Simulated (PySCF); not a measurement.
Run report: C₂H₅NOSi, excited-state calculation

C₂H₅NOSi, computed with TDA WP04/pcseg-1, vertical, gas phase, core orbitals frozen in the response (PySCF 2.14.0).

The geometry comes from this level: GFN2-xTB. It belongs to a series of runs on one base structure; here: WP04/pcseg-1; 3 states, TDA.

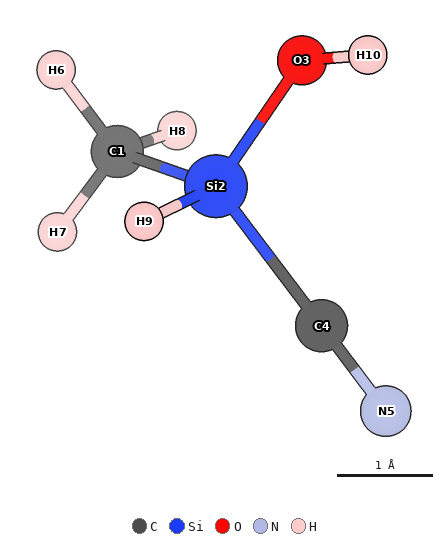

The input geometry (ball-and-stick view, seen at a tilt; atoms are numbered from 1 in the order of the input). Bond lengths as drawn: C–H 1.09 Å, C–N 1.15 Å, C–Si 1.88 to 1.89 Å, H–O 0.95 Å, H–Si 1.46 Å and O–Si 1.62 Å.

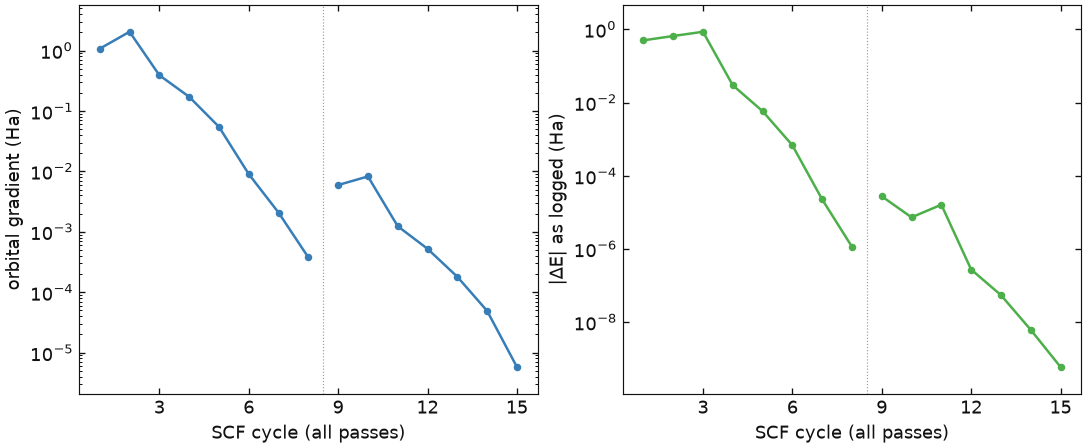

Convergence of the self-consistent field: orbital gradient and size of the energy change against the SCF cycle. The dotted line marks the change from a coarse to the final integration grid. The first 8 cycles use a coarse grid, the final grid takes over at cycle 9, and the field converges after 15 cycles in all.

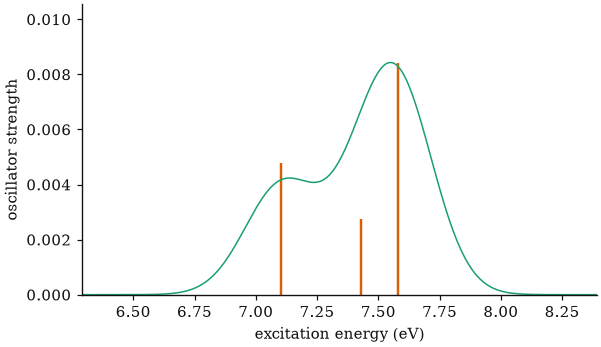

Computed excitations as sticks (degenerate states added up, dark ones marked on the axis), with a Gaussian envelope of 0.35 eV full width at half maximum, scaled to the tallest. Of the 3 states the lowest lies at 7.10 eV (f = 0.005); the strongest line is at 7.58 eV, or 164 nm (f = 0.008).

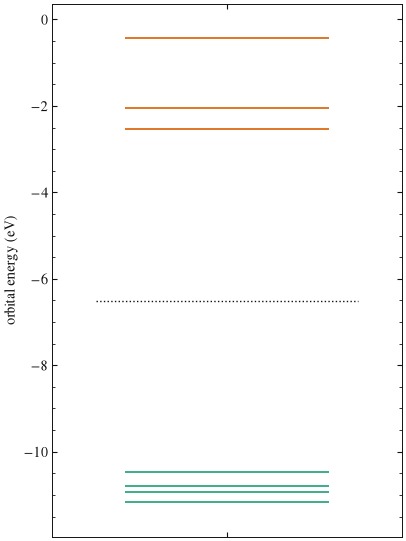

Orbital energies near the frontier; the dotted line parts filled from empty levels, and levels within 0.02 eV of each other stand side by side. Highest filled −10.47 eV, lowest empty −2.54 eV, 7.93 eV apart.

The input that produced these results follows, with the program's output.

Input:
```
{"job": {"kind": "uv", "xc": "WP04", "basis": "pcseg-1", "nstates": 3, "ntriplets": 5, "tda": true}, "charge": 0, "multiplicity": 1}
C     -1.373733    -0.395123    -0.227516
Si     0.269446     0.270111     0.421945
O      0.494457     1.692690    -0.327576
C      1.634536    -0.923074    -0.064691
N      2.468872    -1.651620    -0.356443
H     -2.187768     0.280267     0.018156
H     -1.601327    -1.364383     0.205676
H     -1.354957    -0.509043    -1.308096
H      0.364497     0.398999     1.877654
H      1.294860     2.205830    -0.261638
```

The first line tells a small driver script what to run in PySCF; the rest is the geometry in Å.

Launch command:
```bash
OMP_NUM_THREADS=1 python <driver script> task.json out
```

What the program printed:
```
coarse grid: 9048 points
cycle   1  E = -506.2267431348  dE =  5.041e-01  |g| = 1.077e+00  |ddm| = 3.341e+00
cycle   2  E = -505.5639886416  dE =  6.628e-01  |g| = 2.053e+00  |ddm| = 2.537e+00
cycle   3  E = -506.4288892294  dE = -8.649e-01  |g| = 3.916e-01  |ddm| = 1.938e+00
cycle   4  E = -506.4587427150  dE = -2.985e-02  |g| = 1.721e-01  |ddm| = 3.539e-01
cycle   5  E = -506.4645953557  dE = -5.853e-03  |g| = 5.478e-02  |ddm| = 1.538e-01
cycle   6  E = -506.4652793565  dE = -6.840e-04  |g| = 9.038e-03  |ddm| = 4.712e-02
cycle   7  E = -506.4653019907  dE = -2.263e-05  |g| = 2.082e-03  |ddm| = 1.097e-02
cycle   8  E = -506.4653031446  dE = -1.154e-06  |g| = 3.770e-04  |ddm| = 2.425e-03
final grid: 83408 points
cycle   9  E = -506.5178556904  dE = -2.756e-05  |g| = 5.954e-03  |ddm| = 1.895e-02
cycle  10  E = -506.5178483527  dE =  7.338e-06  |g| = 8.260e-03  |ddm| = 1.211e-02
cycle  11  E = -506.5178646051  dE = -1.625e-05  |g| = 1.238e-03  |ddm| = 7.027e-03
cycle  12  E = -506.5178648803  dE = -2.752e-07  |g| = 5.239e-04  |ddm| = 1.155e-03
cycle  13  E = -506.5178649354  dE = -5.504e-08  |g| = 1.801e-04  |ddm| = 4.308e-04
cycle  14  E = -506.5178649416  dE = -6.190e-09  |g| = 4.912e-05  |ddm| = 1.507e-04
cycle  15  E = -506.5178649422  dE = -5.984e-10  |g| = 5.790e-06  |ddm| = 5.195e-05
converged SCF energy = -506.5178649422

Static polarisability (au): isotropic 44.861, principal 37.063 41.979 55.542

Singlet excitations
state   eV       nm        f      main configurations
  1   7.1031    174.5   0.00478   H->L 0.84
  2   7.4283    166.9   0.00275   H-1->L 0.47, H->L+1 0.21, H-2->L 0.11
  3   7.5814    163.5   0.00843   H-2->L 0.48, H-1->L 0.24, H->L+1 0.09

Triplet excitations (Tamm-Dancoff, eV): 5.9807 6.4759 6.5372 6.8945 7.2126
```

Key numbers:

- outcome: converged
- total energy: −506.517865 hartree
- HOMO: −10.47 eV
- LUMO: −2.54 eV
- dipole moment: 3.31 D
- mean polarisability: 44.86 a.u.
- lowest singlet excitation: 7.10 eV
- hardware: 1 CPU thread, shared host
- wall time: 4.8 s
- peak memory: 0.49 GiB

Settings chosen away from the usual ones: WP04/pcseg-1; 3 states, TDA.

Hardware: one thread of Arm Neoverse V1. The machine was shared with other jobs.
